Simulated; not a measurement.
**TiO2, 30 atoms: a single-point run on a GPU**

Aim: the ground state of TiO2 in a cell of 30 atoms at the typed geometry, and what it costs in time.

Method: DFT, PBE, PAW, task scf, in a development build.

## (1) The starting structure

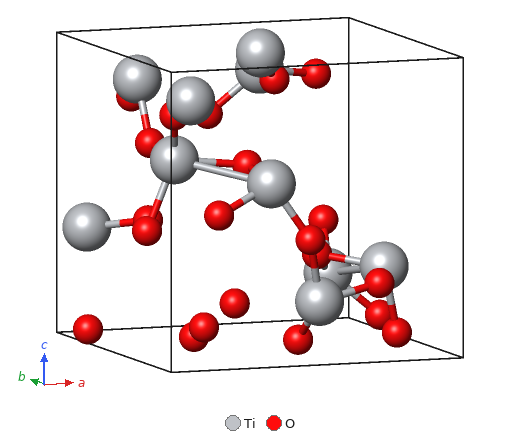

Start, viewed slightly off an axis; titanium light grey, oxygen red. Atoms on the faces are drawn again on the opposite ones.

As a file:

```
CELL_PARAMETERS angstrom
8.09797 0.00000 0.00000
0.00000 8.42189 0.00000
0.00000 0.00000 7.85503
ATOMIC_POSITIONS crystal
Ti 0.88943 0.40935 0.25620
Ti 0.66167 0.91546 0.85578
Ti 0.16094 0.70662 0.87492
Ti 0.82924 0.74440 0.19318
Ti 0.08652 0.95626 0.35228
Ti 0.39177 0.12580 0.59249
Ti 0.52012 0.54809 0.96619
Ti 0.57703 0.17651 0.18484
Ti 0.08502 0.04817 0.89444
Ti 0.16202 0.38649 0.64887
O 0.99979 0.72634 0.04641
O 0.07346 0.39911 0.41471
O 0.33179 0.64729 0.01564
O 0.19698 0.08506 0.50144
O 0.87416 0.90014 0.34582
O 0.94911 0.44953 0.02678
O 0.10924 0.25240 0.81781
O 0.50946 0.97935 0.70581
O 0.22670 0.78079 0.39141
O 0.21863 0.90613 0.78796
O 0.87994 0.97857 0.82174
O 0.16571 0.60802 0.67513
O 0.72275 0.56937 0.28328
O 0.40267 0.36377 0.62345
O 0.79248 0.20341 0.23216
O 0.13224 0.05307 0.13648
O 0.62687 0.69714 0.85332
O 0.51868 0.10657 0.40165
O 0.56802 0.34066 0.03572
O 0.60021 0.97544 0.07029
```

## (2) The calculation

File input.yaml:

```yaml
crystal:
  lattice:
    - [8.097968, 0.0, 0.0]
    - [0.0, 8.421887, 0.0]
    - [0.0, 0.0, 7.855029]
  atoms:
    - { symbol: Ti, position: [0.889435, 0.409352, 0.256202] }
    - { symbol: Ti, position: [0.661673, 0.915461, 0.85578] }
    - { symbol: Ti, position: [0.160942, 0.706624, 0.874916] }
    - { symbol: Ti, position: [0.829243, 0.744403, 0.193183] }
    - { symbol: Ti, position: [0.086517, 0.956264, 0.352279] }
    - { symbol: Ti, position: [0.391773, 0.125804, 0.592494] }
    - { symbol: Ti, position: [0.520119, 0.548092, 0.966191] }
    - { symbol: Ti, position: [0.577026, 0.176513, 0.18484] }
    - { symbol: Ti, position: [0.08502, 0.048172, 0.894442] }
    - { symbol: Ti, position: [0.162023, 0.386495, 0.648875] }
    - { symbol: O, position: [0.999785, 0.726337, 0.046411] }
    - { symbol: O, position: [0.073461, 0.399113, 0.414711] }
    - { symbol: O, position: [0.331786, 0.647292, 0.015642] }
    - { symbol: O, position: [0.196979, 0.085058, 0.501438] }
    - { symbol: O, position: [0.874165, 0.900144, 0.345823] }
    - { symbol: O, position: [0.949111, 0.449532, 0.026778] }
    - { symbol: O, position: [0.109245, 0.252397, 0.817805] }
    - { symbol: O, position: [0.509465, 0.979351, 0.705815] }
    - { symbol: O, position: [0.226696, 0.78079, 0.391411] }
    - { symbol: O, position: [0.218629, 0.906132, 0.787957] }
    - { symbol: O, position: [0.879939, 0.978568, 0.821741] }
    - { symbol: O, position: [0.165709, 0.60802, 0.675128] }
    - { symbol: O, position: [0.722751, 0.569367, 0.283281] }
    - { symbol: O, position: [0.402673, 0.36377, 0.623447] }
    - { symbol: O, position: [0.792481, 0.203409, 0.232162] }
    - { symbol: O, position: [0.132236, 0.053073, 0.136477] }
    - { symbol: O, position: [0.626866, 0.697141, 0.853321] }
    - { symbol: O, position: [0.518684, 0.106572, 0.401647] }
    - { symbol: O, position: [0.568018, 0.340664, 0.035719] }
    - { symbol: O, position: [0.600213, 0.975443, 0.070289] }
kpoints:
  mp_grid: { grid: [1, 1, 1] }
hamiltonian:
  xc: pbe
  pseudopotentials: { kind: paw }
magnetization:
  spin_polarized: false
scf:
  occupations: { method: fermi_dirac }
  lower_state_search: "off"
  eigensolver: { kind: davidson, mixed_precision: true }
basis:
  ecutwfc: 400.0
```

Started as:

```sh
> dft run input.yaml --threads 8 --max-ram=12GiB --events-out ev
```

Output is read from the event file ev (JSON lines; wall_s counts from the launch). This is an excerpt: events on set-up of hardware, phases and memory, routine notices, empty fields, the tables of k points, levels and occupations and some bookkeeping fields are left out, and numbers are rounded. The stream was stored slimmed: long arrays are kept only as their count, sum of squares and largest size, and of events that repeat many times not all were kept.

ev:

```text
{"event":"step_started","wall_s":0.027,"data":{"kind":"scf"}}
{"event":"scf_started","wall_s":0.262,"data":{"index":0,"role":"production"}}
{"event":"scf_iter","wall_s":0.580,"data":{"iter":1,"output_side_evaluated":false,"harris_foulkes_ev":-36323.453251,"e_count_term_ev":0.0,"delta":0.08362,"dr2_ev":34.708371,"dr2_onsite_ev":42.740934,"dr2_onsite_gated":true,"dr2_pauli_tau_gated":false,"ethr_ev":0.01495,"mixer_reset":false}}
{"event":"scf_iter","wall_s":0.657,"data":{"iter":2,"output_side_evaluated":false,"harris_foulkes_ev":-36319.430963,"e_count_term_ev":0.0,"abs_delta_harris_foulkes_plus_count_term_ev":4.022288,"delta":0.07601,"dr2_ev":28.896016,"dr2_onsite_ev":7.65807,"dr2_onsite_gated":true,"dr2_pauli_tau_gated":false,"band_drift_ev":1.946813,"ethr_ev":0.01446,"mixer_reset":false}}
{"event":"scf_iter","wall_s":0.735,"data":{"iter":3,"output_side_evaluated":false,"harris_foulkes_ev":-36323.272889,"e_count_term_ev":0.0,"abs_delta_harris_foulkes_plus_count_term_ev":3.841926,"delta":0.06913,"dr2_ev":34.353461,"dr2_onsite_ev":2.844023,"dr2_onsite_gated":true,"dr2_pauli_tau_gated":false,"band_drift_ev":2.232518,"ethr_ev":0.01204,"mixer_reset":false,"period2_ratio":0.19596}}
{"event":"scf_iter","wall_s":0.798,"data":{"iter":4,"output_side_evaluated":false,"harris_foulkes_ev":-36317.770317,"e_count_term_ev":0.0,"abs_delta_harris_foulkes_plus_count_term_ev":5.502572,"delta":0.02358,"dr2_ev":5.953702,"dr2_onsite_ev":0.135861,"dr2_onsite_gated":true,"dr2_pauli_tau_gated":false,"band_drift_ev":1.32055,"ethr_ev":0.01204,"mixer_reset":false,"period2_ratio":0.40361}}
{"event":"scf_iter","wall_s":0.886,"data":{"iter":5,"output_side_evaluated":false,"harris_foulkes_ev":-36317.088041,"e_count_term_ev":0.0,"abs_delta_harris_foulkes_plus_count_term_ev":0.682276,"delta":0.01304,"dr2_ev":1.975025,"dr2_onsite_ev":0.02915,"dr2_onsite_gated":true,"dr2_pauli_tau_gated":false,"band_drift_ev":0.614436,"ethr_ev":0.002481,"mixer_reset":false,"period2_ratio":1.05969}}
{"event":"scf_iter","wall_s":0.990,"data":{"iter":6,"output_side_evaluated":false,"harris_foulkes_ev":-36317.454126,"e_count_term_ev":0.0,"abs_delta_harris_foulkes_plus_count_term_ev":0.366085,"delta":0.04767,"dr2_ev":23.562262,"dr2_onsite_ev":0.360527,"dr2_onsite_gated":true,"dr2_pauli_tau_gated":false,"band_drift_ev":1.286752,"ethr_ev":0.0008229,"mixer_reset":false,"period2_ratio":1.077181}}
{"event":"scf_iter","wall_s":1.089,"data":{"iter":7,"output_side_evaluated":false,"harris_foulkes_ev":-36316.964161,"e_count_term_ev":0.0,"abs_delta_harris_foulkes_plus_count_term_ev":0.489965,"delta":0.009123,"dr2_ev":1.074357,"dr2_onsite_ev":0.01378,"dr2_onsite_gated":true,"dr2_pauli_tau_gated":false,"band_drift_ev":1.013792,"ethr_ev":0.0008229,"mixer_reset":false,"period2_ratio":0.964356}}
{"event":"scf_iter","wall_s":1.124,"data":{"iter":8,"output_side_evaluated":false,"harris_foulkes_ev":-36316.926452,"e_count_term_ev":0.0,"abs_delta_harris_foulkes_plus_count_term_ev":0.03771,"delta":0.007769,"dr2_ev":0.799031,"dr2_onsite_ev":0.009233,"dr2_onsite_gated":true,"dr2_pauli_tau_gated":false,"band_drift_ev":0.07505,"ethr_ev":0.0004476,"mixer_reset":false,"period2_ratio":1.3867}}
[... left out: 17 scf_iter ...]
{"event":"scf_iter","wall_s":2.636,"data":{"iter":26,"output_side_evaluated":false,"harris_foulkes_ev":-36316.899158,"e_count_term_ev":0.0,"abs_delta_harris_foulkes_plus_count_term_ev":5.429e-07,"delta":3.256e-05,"dr2_ev":8.512e-06,"dr2_onsite_ev":2.329e-07,"dr2_onsite_gated":true,"dr2_pauli_tau_gated":false,"band_drift_ev":0.001144,"ethr_ev":1.459e-08,"mixer_reset":false,"period2_ratio":0.640689}}
{"event":"scf_iter","wall_s":2.691,"data":{"iter":27,"output_side_evaluated":false,"harris_foulkes_ev":-36316.899159,"e_count_term_ev":0.0,"abs_delta_harris_foulkes_plus_count_term_ev":1.287e-06,"delta":2.152e-05,"dr2_ev":3.842e-06,"dr2_onsite_ev":5.476e-08,"dr2_onsite_gated":true,"dr2_pauli_tau_gated":false,"band_drift_ev":0.0006902,"ethr_ev":3.547e-09,"mixer_reset":false,"period2_ratio":1.356161}}
{"event":"scf_iter","wall_s":2.744,"data":{"iter":28,"output_side_evaluated":false,"harris_foulkes_ev":-36316.899159,"e_count_term_ev":0.0,"abs_delta_harris_foulkes_plus_count_term_ev":7.732e-08,"delta":1.403e-05,"dr2_ev":1.698e-06,"dr2_onsite_ev":2.09e-08,"dr2_onsite_gated":true,"dr2_pauli_tau_gated":false,"band_drift_ev":0.0009639,"ethr_ev":1.601e-09,"mixer_reset":false,"period2_ratio":0.458814}}
{"event":"scf_iter","wall_s":2.787,"data":{"iter":29,"output_side_evaluated":false,"harris_foulkes_ev":-36316.899159,"e_count_term_ev":0.0,"abs_delta_harris_foulkes_plus_count_term_ev":6.762e-08,"delta":5.799e-06,"dr2_ev":2.412e-07,"dr2_onsite_ev":3.279e-09,"dr2_onsite_gated":true,"dr2_pauli_tau_gated":false,"band_drift_ev":0.0005423,"ethr_ev":7.074e-10,"mixer_reset":false,"period2_ratio":0.466788}}
{"event":"scf_iter","wall_s":2.845,"data":{"iter":30,"output_side_evaluated":false,"harris_foulkes_ev":-36316.899159,"e_count_term_ev":0.0,"abs_delta_harris_foulkes_plus_count_term_ev":5.619e-08,"delta":5.132e-06,"dr2_ev":1.973e-07,"dr2_onsite_ev":2.242e-09,"dr2_onsite_gated":true,"dr2_pauli_tau_gated":false,"band_drift_ev":0.0002752,"ethr_ev":1.005e-10,"mixer_reset":false,"period2_ratio":0.771652}}
{"event":"scf_iter","wall_s":3.020,"data":{"iter":31,"free_energy_ev":-36316.899159,"output_side_evaluated":true,"harris_foulkes_ev":-36316.899159,"e_count_term_ev":0.0,"abs_delta_harris_foulkes_plus_count_term_ev":4.22e-10,"delta":1.844e-06,"dr2_ev":2.551e-08,"dr2_onsite_ev":8.654e-10,"dr2_onsite_gated":true,"dr2_pauli_tau_gated":false,"band_drift_ev":0.0001205,"ethr_ev":8.222e-11,"mixer_reset":false}}
{"event":"scf_done","wall_s":3.020,"data":{"n_iterations":31,"n_hpsi":12544,"n_hpsi_bands":726,"free_energy_ev":-36316.899159,"lagrangian_ev":-36316.899159,"components":{"e_band":-3444.573418,"e_kinetic":9751.859494,"e_local":-33940.739991,"e_nonlocal":4494.082402,"e_hartree":11018.925781,"e_xc":-3544.02114,"e_vxc":-4584.693176,"e_exx":0.0,"e_hubbard":0.0,"e_vhub":0.0,"e_paw":-12656.073704,"e_vpaw":-1202.92673,"e_augmentation_tail":0.0008011,"e_vtau":0.0,"e_constraint_dc":0.0,"e_ewald":-11440.763949,"e_disp":0.0,"e_smearing":-0.168851,"e_veff_alias":5.821e-11,"e_penalty":0.0},"n_electrons":240.0,"fermi_energy_ev":3.764175,"magnetization_mub":0.0,"absolute_magnetization_mub":0.0,"missing_band_search":"by_band_table","greatest_one_centre_occupation":{"electrons":0.931765,"limit":2.0,"site":1,"element":"Ti","l":0},"post_processed":false,"stopped_at_budget":false,"ns_held":false,"mixing_algorithm":"MSR1","dielectric_reading":{"verdict":"not_negative","readings":[{"re":1.020848,"abs_im":0.0,"n_memories":7},{"re":1.002211,"abs_im":0.0,"n_memories":7},{"re":1.006999,"abs_im":0.0,"n_memories":7},{"re":0.998455,"abs_im":0.0,"n_memories":7}],"read_at":"this_close"}}}
{"event":"finished","wall_s":3.028,"data":{"n_iterations":31,"converged":true,"free_energy_ev":-36316.899159,"memory":{"peak_rss_gib":1.761658}}}
{"event":"device_alloc_peak","wall_s":3.034,"data":{"alloc_peak_gib":[1.823623]}}
{"event":"step_finished","wall_s":3.035,"data":{"kind":"scf"}}
```

Run time: 3.7 s. Hardware: 1 × NVIDIA GB300 with 8 threads of Arm Neoverse V2 (Grace), shared host; peak host memory 1.8 GiB. Peak allocation on the GPU: 1.8 GiB.

## (3) Derived from the events

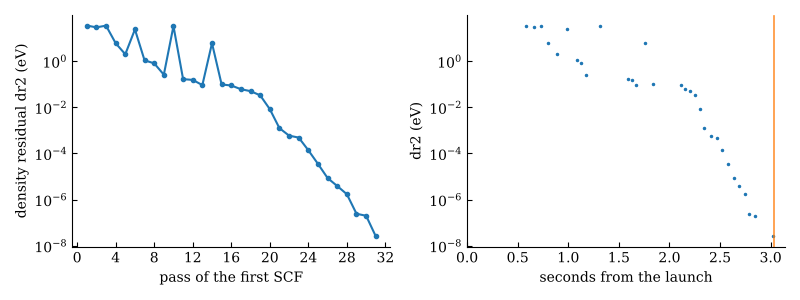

Density residual in the first SCF (left) and of all passes against time (right; orange lines mark finished steps).

Where the time went, from the events:

| stage | seconds | share (%) |
| --- | --- | --- |
| start-up | 0.26 | 9 |
| first SCF | 2.8 | 91 |
| all after it | 0.015 | 0 |

## (4) What came out

| quantity | value |
| --- | --- |
| time per pass of the first SCF | 0.089 s |
| free energy | -36316.8992 eV (-1210.5633 eV/atom) |
| electrons solved for | 240 |
| SCF passes in all | 31 |
| wall time | 3.7 s (1 × NVIDIA GB300 with 8 threads of Arm Neoverse V2 (Grace), shared host) |

In words: The largest share of the engine's clock (91 %) was the first SCF. With sampling this coarse (it equals a supercell 8 Å thick at its thinnest) the numbers aren't converged for the crystal.
